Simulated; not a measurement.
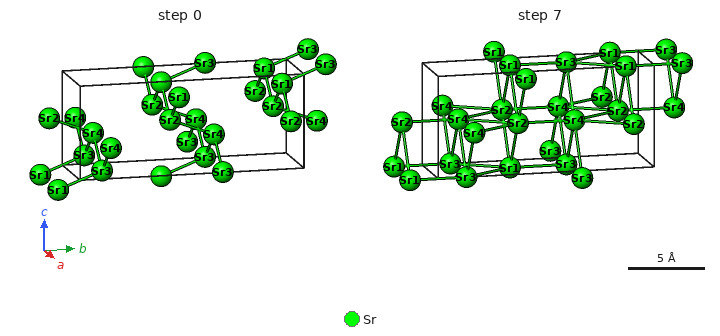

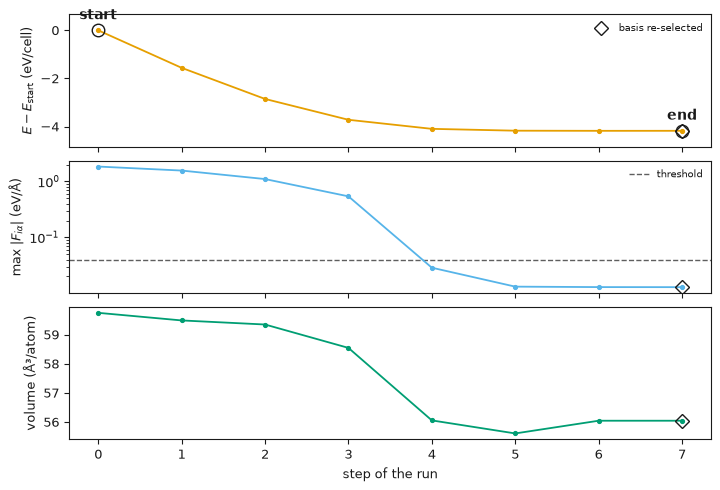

First and last geometry of a relaxation of a crystal of Sr (built on the black phosphorus_64 type) (coarse preliminary run), with the history of the run. Style: ball-and-stick. Shown: the conventional cell (2 times the calculation's cell), slightly off an axis. Lengths and directions refer to the drawn axes.

Case: black phosphorus type (Cmce, No. 64).

Method: DFT r2SCAN, scalar-relativistic, plane waves, PAW.

Input
```yaml
crystal:
  lattice:
    - [2.4234786168, -7.6877720472, 0.0]
    - [2.4234786168, 7.6877720472, 0.0]
    - [0.0, 0.0, 6.4137983937]
  atoms:
    - { symbol: Sr, position: [0.098, 0.902, 0.91] }
    - { symbol: Sr, position: [0.598, 0.402, 0.59] }
    - { symbol: Sr, position: [0.902, 0.098, 0.09] }
    - { symbol: Sr, position: [0.402, 0.598, 0.41] }
basis:
  ecutwfc: 500
kpoints:
  mp_grid: { grid: [4, 4, 4] }
hamiltonian:
  xc: r2scan
scf:
  occupations: { method: gaussian, width: 0.1 }
  lower_state_search: "off"
output:
  forces: true
  stress: true
  eigenvalues: true
relax:
  adjacent_minimum: "off"
  f_tol: 0.04
  max_steps: 70
  cell: { stress_tol: 0.4 }
```

> What do the curves and the structures tell?

It converged. The largest moves relative to the cell, 0.79 Å, are those of Sr1, Sr2, Sr3 and Sr4. Sr4 goes along [0 1 3]. The volume changes by −6.2 %, with a 4.847 → 4.339 Å (−10.5 %), b 15.376 → 14.824 Å (−3.6 %), c 6.414 → 6.971 Å (+8.7 %). Among the contacts that change: Sr1–Sr3 5.390 → 4.151 Å, Sr1–Sr2 3.176 → 4.104 Å, Sr1–Sr2 (another image) 4.989 → 4.107 Å, Sr1–Sr3 (another image) 3.227 → 3.873 Å. New bonds form: Sr1–Sr2 (4.99 → 4.11 Å), Sr1–Sr3 (5.39 → 4.15 Å), Sr2–Sr4 (5.39 → 4.15 Å), Sr3–Sr4 (4.99 → 4.11 Å). Bond angles that change, for instance: Sr2–Sr1–Sr2 99.5° → 63.8°, Sr2–Sr1–Sr3 103.4° → 90.0°. The space group (tolerance 0.01 Å) goes from Cmce (No. 64) to Fmmm (No. 69). Over 6 accepted moves (7 points after the start) the energy falls by 4.176 eV per cell of the calculation. Largest force component: 1.9 eV/Å at the start, 0.013 eV/Å at the end. The pressure goes from 1.42 to 0.10 GPa. The SCF was repeated once at an unchanged geometry on a basis and grid sized afresh for the cell, which shifted the energy by 0.9 meV per cell of the calculation at most.

| step | E − E(0), meV/atom | largest force component, eV/Å | pressure, GPa | volume, Å³/atom | note |
| --- | --- | --- | --- | --- | --- |
| 0 | 0.00 | 1.8503 | 1.42 | 59.748 |  |
| 1 | -389.64 | 1.5688 | 0.64 | 59.487 |  |
| 2 | -712.82 | 1.1051 | -0.05 | 59.347 |  |
| 3 | -929.40 | 0.5419 | -0.45 | 58.544 |  |
| 4 | -1023.56 | 0.0286 | 0.00 | 56.055 |  |
| 5 | -1042.72 | 0.0131 | 0.14 | 55.608 |  |
| 6 | -1044.16 | 0.0129 | 0.09 | 56.044 |  |
| 7 | -1043.93 | 0.0128 | 0.10 | 56.044 | same geometry, new basis |

Run time: the r2SCAN cell relaxation behind this (4 atoms in its input) took 37 s of wall time on 4 threads (processor not recorded). The program was a development build.
